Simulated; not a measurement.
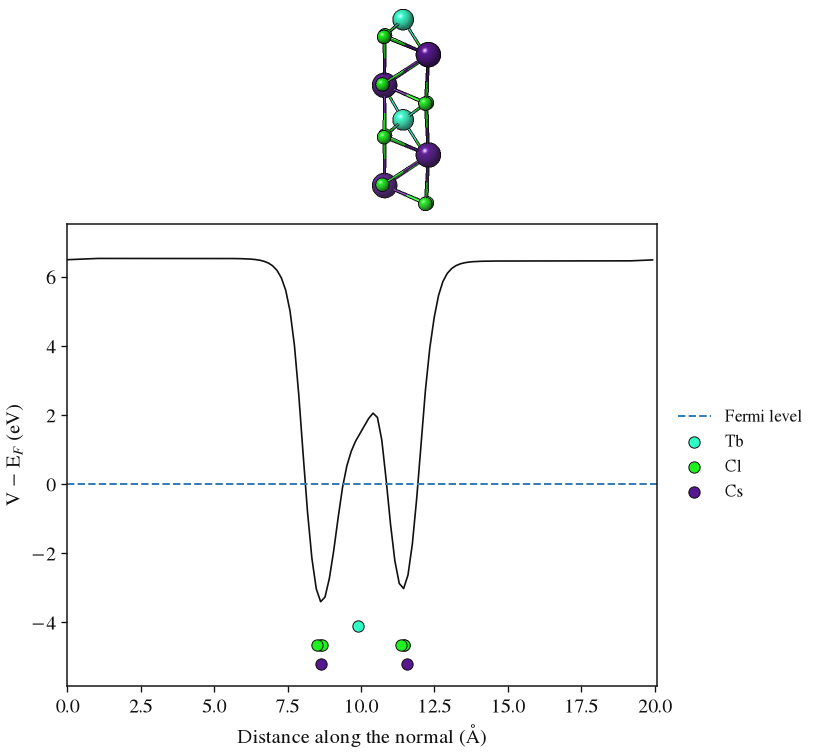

Plane-averaged electrostatic potential energy of an electron across the slab; circles at the bottom mark the heights of the atoms. The structure is drawn too.

Calculation on Cs₂TbCl₆ (slab), 9 atoms in the cell.

Computed with an electronic-structure code: DFT with PBE, PAW plane waves, no spin polarisation, 3×3×1 k mesh, 420 eV cutoff.

What is the work function?

The work function is 6.45 eV at the right face and 6.53 eV at the left.

How thick are slab and vacuum?

The outermost atoms are 3.1 Å apart, which leaves 17.0 Å of vacuum in a cell 20.1 Å high.

The open f shell carries no moment in this run, so this isn't likely the ground state. This magnetic state lies 672 meV an atom above the lowest one found. The atoms aren't at rest in this cell (largest force 1.1 eV/Å), so the relaxed material can differ. Spin-orbit coupling is left out, which matters for Tb.

Run time: the run behind this (9 atoms in its input) took 27 s of wall time on 4 threads (processor not recorded). The program was a development build.
